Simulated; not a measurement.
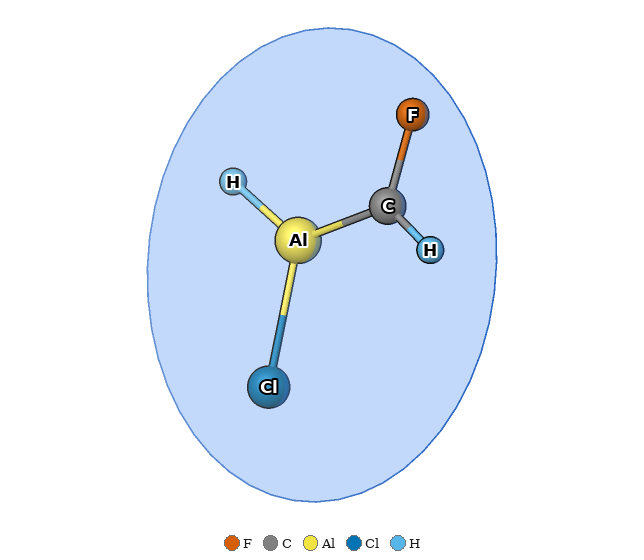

All proper rotation axes (lines) and mirror planes (discs) of the structure are drawn in. Depth is shown by fading: the farther an atom, the more it takes the colour of the background. The species has charge −1 and is a spin singlet. The geometry was computed by an optimisation with PBE-D4/def2-SVPD. No frequency run is at hand to confirm it as a minimum.

Question: Name the symmetry elements and the point group.

Answer: It has 1 mirror plane. Point group Cs. The group has 2 operations. The geometry is achiral, and symmetry allows a dipole moment.

The calculation behind this (6 atoms in its input) took 14 s of wall time on 2 threads of Intel Xeon Platinum 8375C. The host was shared with other jobs. The program was a development build.
